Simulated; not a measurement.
CH$_{3}$ClTe (SMILES ClC[TeH])

Input file:

```
crystal:
  periodic: [false, false, false]
  atoms:
    - {symbol: Cl, position_ang: [-1.932849, 0.019446, -0.884847]}
    - {symbol: C, position_ang: [-0.217911, -0.111132, -0.484493]}
    - {symbol: Te, position_ang: [0.062263, 0.430119, 1.582101]}
    - {symbol: H, position_ang: [0.093782, -1.139223, -0.641683]}
    - {symbol: H, position_ang: [0.336007, 0.570534, -1.122709]}
    - {symbol: H, position_ang: [1.700707, 0.166355, 1.505431]}
basis:
  gaussian: {orbitals: def2-TZVPP}
hamiltonian: {xc: pbe0, dispersion: d4}
output: {orbitals: {seedname: orbitals}}
```

Launched as:

```sh
dft run in.yaml --threads 2 --pin off --events-out ev --progress --plain --max-ram 4352MiB
```

Geometry: PBE0-D4/def2-TZVP; core potentials replace the inner electrons of Te.

Theory: RKS PBE0-D4/def2-TZVPP.

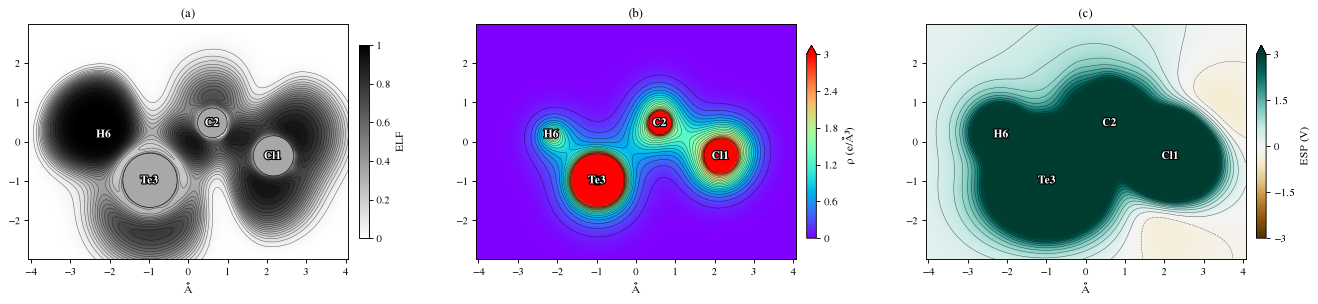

Figure 1. (a) ELF; (b) electron density; (c) electrostatic potential on the plane of atoms C2, Te3 and H6. Grey discs cover the atomic cores in the ELF map.

Describe what can be read from this map.

- The plane passes through Cl, C, Te and H nuclei.
- C–Cl (1.77 Å): ρ is about 1.4 e/Å³ halfway; the ELF peaks at about 0.90 between the atoms (a shared electron pair).
- C–Te (2.15 Å): ρ is about 0.78 e/Å³ halfway; the ELF peaks at about 0.90 between the atoms: localised, covalent bonding.
- Te–H (1.66 Å): ρ at the midpoint is about 1.3 e/Å³; the ELF climbs to about 1 towards the hydrogen, as it does in any bond to H.
- The ELF also peaks beside Cl1, away from the bonds: lone-pair regions.
- Outside the dense part of the molecule the potential is most negative (−0.4 V) near Cl1.

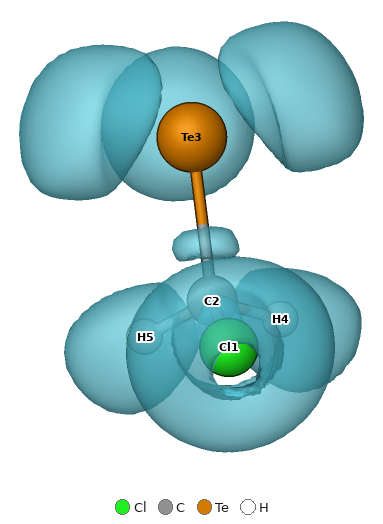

Figure 2. Isosurface of the ELF at 0.8 (cyan), seen at an oblique angle. Only the valence region is drawn (cores and ρ < 0.01 e/Å³ removed).

Describe the localisation domains.

At this value the surface marks out one region between bonded C–Cl atoms (shared pairs), one region between bonded C–Te atoms (shared pairs), three regions around hydrogen nuclei, one ring or bowl of non-bonding electrons around Cl and two lobes on Te, pointing away from the bonds (lone pairs).

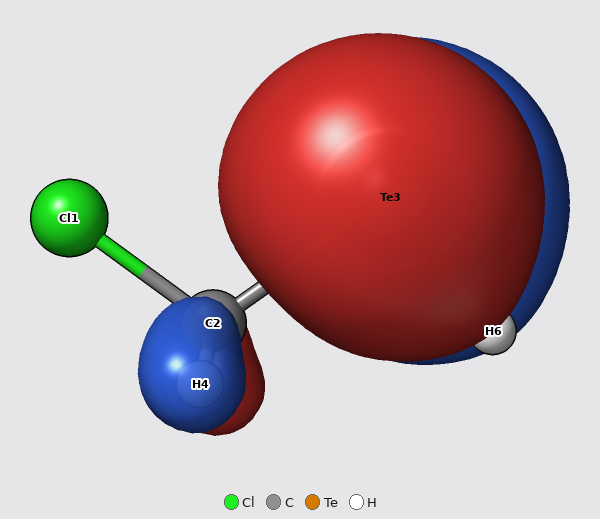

Figure 3. The HOMO at ±0.08 Å⁻³ᐟ² (blue and red are the two phases), seen across its widest extent.

What is the character of this orbital?

It lies mainly on Te3 (about 90 %). Its energy is −6.42 eV.

Timing: the PBE0-D4/def2-TZVPP single point behind this (6 atoms in its input) took 2.6 s of wall time on 2 threads of Arm Neoverse V1. The host was shared with other jobs. The program was a development build.
